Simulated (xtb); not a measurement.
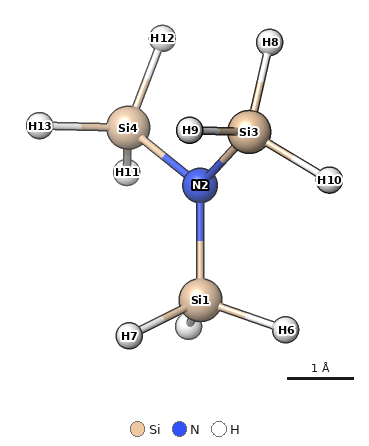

*The structure (ball-and-stick view, seen at a tilt; atoms are numbered from 1 in the order of the input).*

Bond lengths as drawn: H–Si 1.46 to 1.47 Å and N–Si 1.74 Å.

Si$_{3}$NH$_{9}$ (charge +1): energy and gradient calculation

- system: Si$_{3}$NH$_{9}$, charge +1, multiplicity 2
- method: GFN2-xTB (xtb 6.7.1 later snapshot)

The geometry is that of the parent species in another charge or spin state. The geometry comes from this level: GFN2-xTB.

Input file (in.coord)
```
$coord angs
    -0.5286400     1.4283000    -0.8345200  Si
    -0.1335800    -0.0103300     0.0697500  N
     0.7726600     0.1373900     1.5528800  Si
    -0.2673600    -1.5673600    -0.7063800  Si
    -1.6802700     1.1162000    -1.6784700  H
    -0.8556700     2.4780300     0.1285300  H
     0.6087900     1.8411500    -1.6651500  H
     0.5299900    -1.0694500     2.3401400  H
     2.2061600     0.2746600     1.2687200  H
     0.2841200     1.3237900     2.2520500  H
    -1.4710300    -1.5445800    -1.5344800  H
    -0.3774000    -2.5756400     0.3454000  H
     0.9122300    -1.8321600    -1.5384700  H
$end
```

File xcontrol
```
$chrg 1
$spin 1
$end
```

Launched with:
```bash
xtb in.coord -I xcontrol --gfn 2 --grad > run.log 2> xtb.err
```

The program's output
```
* xtb version 6.7.1
   ID    Z sym.   atoms
    1   14 Si     1, 3, 4
    2    7 N      2
    3    1 H      5-13

           -------------------------------------------------
          |                Calculation Setup                |
           -------------------------------------------------

          program call               : xtb in.coord -I xcontrol --gfn 2 --grad
          coordinate file            : in.coord
          omp threads                :                     1

molecular fragmentation (1/2 indicates fragments):
1111122122122
# atoms in fragment 1/2:     7     6
 fragment masses (1/2) :      101.29        6.05
CMA distance (Bohr)    :   1.122
constraining FC (au)   :  0.0500

           -------------------------------------------------
          |                 G F N 2 - x T B                 |
           -------------------------------------------------

      * Hamiltonian:
        H0-scaling (s, p, d)           1.850000    2.230000    2.230000
        zeta-weighting                 0.500000
      * Dispersion:
        s8                             2.700000
        a1                             0.520000
        a2                             5.000000
        s9                             5.000000
      * Repulsion:
        kExp                           1.500000    1.000000
        rExp                           1.000000
      * Coulomb:
        alpha                          2.000000
        third order                    shell-resolved
        anisotropic                    true
        a3                             3.000000
        a5                             4.000000
        cn-shift                       1.200000
        cn-exp                         4.000000
        max-rad                        5.000000

          ...................................................
          :                      SETUP                      :
          :.................................................:
          :  # basis functions                  43          :
          :  # atomic orbitals                  40          :
          :  # shells                           20          :
          :  # electrons                        25          :
          :  max. iterations                   250          :
          :  Hamiltonian                  GFN2-xTB          :
          :  restarted?                      false          :
          :  GBSA solvation                  false          :
          :  PC potential                    false          :
          :  electronic temp.          300.0000000     K    :
          :  accuracy                    1.0000000          :
          :  -> integral cutoff          0.2500000E+02      :
          :  -> integral neglect         0.1000000E-07      :
          :  -> SCF convergence          0.1000000E-05 Eh   :
          :  -> wf. convergence          0.1000000E-03 e    :
          :  Broyden damping             0.4000000          :
          :  net charge                          1          :
          :  unpaired electrons                  1          :
          ...................................................

 iter      E             dE          RMSdq      gap      omega  full diag
   1    -12.2367117 -0.122367E+02  0.744E+00    5.60       0.0  T
   2    -12.3786414 -0.141930E+00  0.560E+00    5.23       1.0  T
   3    -12.3831633 -0.452186E-02  0.285E+00    4.78       1.0  T
   4    -12.3920953 -0.893204E-02  0.223E+00    5.23       1.0  T
   5    -12.4134387 -0.213434E-01  0.550E-01    5.11       1.0  T
   6    -12.4138933 -0.454600E-03  0.263E-01    5.17       1.0  T
   7    -12.4134061  0.487260E-03  0.226E-01    5.15       1.0  T
   8    -12.4139514 -0.545271E-03  0.118E-01    5.15       1.0  T
   9    -12.4139981 -0.467346E-04  0.351E-02    5.18       1.0  T
  10    -12.4140028 -0.468318E-05  0.170E-02    5.17       1.6  T
  11    -12.4140035 -0.732688E-06  0.141E-02    5.17       2.0  T
  12    -12.4140045 -0.103509E-05  0.401E-03    5.17       6.9  T
  13    -12.4140046 -0.765407E-07  0.106E-03    5.17      26.3  T
  14    -12.4140046 -0.474604E-08  0.437E-04    5.17      63.5  T
  15    -12.4140046 -0.862512E-09  0.880E-05    5.17     315.3  T

   *** convergence criteria satisfied after 15 iterations ***

         #    Occupation            Energy/Eh            Energy/eV
      -------------------------------------------------------------
         1        2.0000           -0.9572928             -26.0493
       ...           ...                  ...                  ...
         7        2.0000           -0.6348962             -17.2764
         8        2.0000           -0.6001385             -16.3306
         9        2.0000           -0.5999340             -16.3250
        10        2.0000           -0.5945637             -16.1789
        11        2.0000           -0.5945040             -16.1773
        12        1.9894           -0.5878827             -15.9971
        13        1.0106           -0.5792613             -15.7625 (HOMO)
        14                         -0.3892630             -10.5924 (LUMO)
        15                         -0.3683354             -10.0229
        16                         -0.3682630             -10.0209
        17                         -0.3458996              -9.4124
        18                         -0.3454081              -9.3990
       ...                                ...                  ...
        40                          0.7067678              19.2321
      -------------------------------------------------------------
                  HL-Gap            0.1899983 Eh            5.1701 eV
             Fermi-level           -0.5339166 Eh          -14.5286 eV

 SCC (total)                   0 d,  0 h,  0 min,  0.007 sec
 SCC setup                      ...        0 min,  0.000 sec (  1.097%)
 Dispersion                     ...        0 min,  0.000 sec (  0.461%)
 classical contributions        ...        0 min,  0.000 sec (  0.106%)
 integral evaluation            ...        0 min,  0.001 sec ( 12.428%)
 iterations                     ...        0 min,  0.004 sec ( 61.219%)
 molecular gradient             ...        0 min,  0.002 sec ( 23.435%)
 printout                       ...        0 min,  0.000 sec (  1.117%)

         :::::::::::::::::::::::::::::::::::::::::::::::::::::
         ::                     SUMMARY                     ::
         :::::::::::::::::::::::::::::::::::::::::::::::::::::
         :: total energy             -12.290226133066 Eh    ::
         :: gradient norm              0.044398088380 Eh/a0 ::
         :: HOMO-LUMO gap              5.170115543888 eV    ::
         ::.................................................::
         :: SCC energy               -12.413984338833 Eh    ::
         :: -> isotropic ES            0.126412049831 Eh    ::
         :: -> anisotropic ES         -0.004014263783 Eh    ::
         :: -> anisotropic XC          0.002934271213 Eh    ::
         :: -> dispersion             -0.008507905797 Eh    ::
         :: repulsion energy           0.123758205767 Eh    ::
         :: add. restraining           0.000000000000 Eh    ::
         :: total charge               1.000000000006 e     ::
         :::::::::::::::::::::::::::::::::::::::::::::::::::::

           -------------------------------------------------
          |                Property Printout                |
           -------------------------------------------------

    * Orbital Energies and Occupations

         #    Occupation            Energy/Eh            Energy/eV
      -------------------------------------------------------------
         1        2.0000           -0.9572928             -26.0493
         2        2.0000           -0.8972510             -24.4154
         3        2.0000           -0.8969337             -24.4068
         4        2.0000           -0.7091932             -19.2981
         5        2.0000           -0.6374027             -17.3446
         6        2.0000           -0.6349821             -17.2787
         7        2.0000           -0.6348962             -17.2764
         8        2.0000           -0.6001385             -16.3306
         9        2.0000           -0.5999340             -16.3250
        10        2.0000           -0.5945637             -16.1789
        11        2.0000           -0.5945040             -16.1773
        12        1.9894           -0.5878827             -15.9971
        13        1.0106           -0.5792613             -15.7625 (HOMO)
        14                         -0.3892630             -10.5924 (LUMO)
        15                         -0.3683354             -10.0229
        16                         -0.3682630             -10.0209
        17                         -0.3458996              -9.4124
        18                         -0.3454081              -9.3990
        19                         -0.3418307              -9.3017
        20                         -0.3363002              -9.1512
        21                         -0.3361252              -9.1464
        22                         -0.3319126              -9.0318
        23                         -0.2622337              -7.1357
        24                         -0.2612021              -7.1077
       ...                                ...                  ...
        40                          0.7067678              19.2321
      -------------------------------------------------------------
                  HL-Gap            0.1899983 Eh            5.1701 eV
             Fermi-level           -0.5339166 Eh          -14.5286 eV

     #   Z          covCN         q      C6AA      α(0)
     1  14          3.933     0.524    96.126    18.750
     2   7          2.458    -0.425    31.160     8.289
     3  14          3.928     0.524    96.127    18.750
     4  14          3.928     0.524    96.127    18.750
     5   1          0.919    -0.032     3.670     2.996
     6   1          0.919    -0.031     3.656     2.991
     7   1          0.917     0.012     2.863     2.646
     8   1          0.919    -0.032     3.669     2.996
     9   1          0.917     0.013     2.843     2.637
    10   1          0.919    -0.030     3.634     2.982
    11   1          0.919    -0.029     3.616     2.974
    12   1          0.919    -0.033     3.690     3.005
    13   1          0.917     0.013     2.846     2.638

 Mol. C6AA /au·bohr⁶  :       2620.431152
 Mol. C8AA /au·bohr⁸  :     109373.085966
 Mol. α(0) /au        :         90.404025

Wiberg/Mayer (AO) data.
largest (>0.10) Wiberg bond orders for each atom

 ---------------------------------------------------------------------------
     #   Z sym  total        # sym  WBO       # sym  WBO       # sym  WBO
 ---------------------------------------------------------------------------
     1  14      3.545 --     2      0.952     5      0.876     6      0.875
                             7      0.792
     2   7      3.336 --     3      0.953     4      0.953     1      0.952
     3  14      3.546 --     2      0.953     8      0.877    10      0.874
                             9      0.791
     4  14      3.546 --     2      0.953    12      0.878    11      0.872
                            13      0.791
     5   1      0.996 --     1      0.876
     6   1      0.996 --     1      0.875
     7   1      0.988 --     1      0.792
     8   1      0.996 --     3      0.877
     9   1      0.987 --     3      0.791
    10   1      0.996 --     3      0.874
    11   1      0.996 --     4      0.872
    12   1      0.996 --     4      0.878
    13   1      0.987 --     4      0.791
 ---------------------------------------------------------------------------

Topologies differ in total number of bonds
Writing topology from bond orders to xtbtopo.mol

molecular dipole:
                 x           y           z       tot (Debye)
 q only:        0.381       0.030      -0.198
   full:        0.544       0.046      -0.286       1.567
molecular quadrupole (traceless):
                xx          xy          yy          xz          yz          zz
 q only:       -4.607      -0.469       3.272       4.095       0.384       1.335
  q+dip:       -2.374      -0.205       1.643       2.142       0.303       0.731
   full:       -3.775      -0.362       2.656       3.373       0.374       1.119

           -------------------------------------------------
          | TOTAL ENERGY              -12.290226133066 Eh   |
          | GRADIENT NORM               0.044398088380 Eh/α |
          | HOMO-LUMO GAP               5.170115543888 eV   |
           -------------------------------------------------

------------------------------------------------------------------------
------------------------------------------------------------------------
 total:
 *  cpu-time:     0 d,  0 h,  0 min,  0.013 sec
 * ratio c/w:     0.987 speedup
 SCF:
 *  cpu-time:     0 d,  0 h,  0 min,  0.007 sec
 * ratio c/w:     0.994 speedup
```

Standard error
```
normal termination of xtb
```

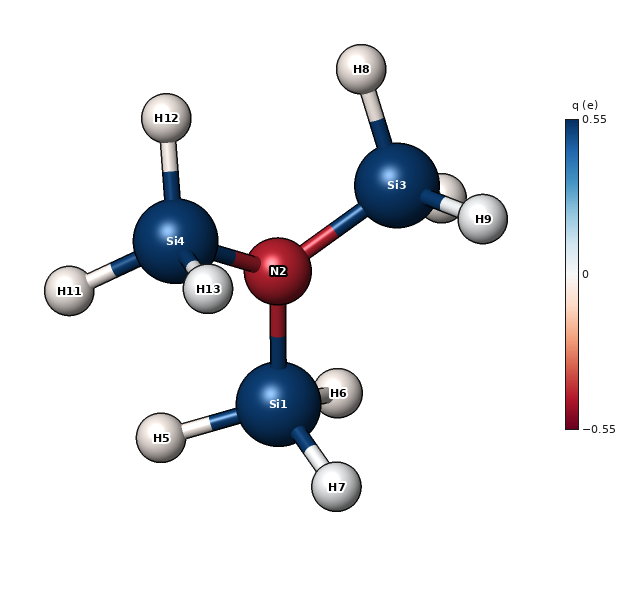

*Mulliken charges, as the colour of each atom (ball-and-stick view, seen at a tilt; atoms are numbered from 1 in the order of the input).*

By element: Si +0.52, N −0.42 and H −0.03 to +0.01 e.

Summary

| quantity | value |
| --- | --- |
| outcome | converged |
| electrons treated | 25 |
| total energy | −12.290226 hartree |
| dispersion energy | −0.008508 hartree |
| basis functions | 43 |
| largest force | 1.235 eV/Å |
| hardware | 1 thread of Arm Neoverse V2, 24 GiB of memory available, shared host |
| peak memory | 0.073 GiB |

The record of the run, not the program, notes: no spin polarisation: high-spin states lie too high.
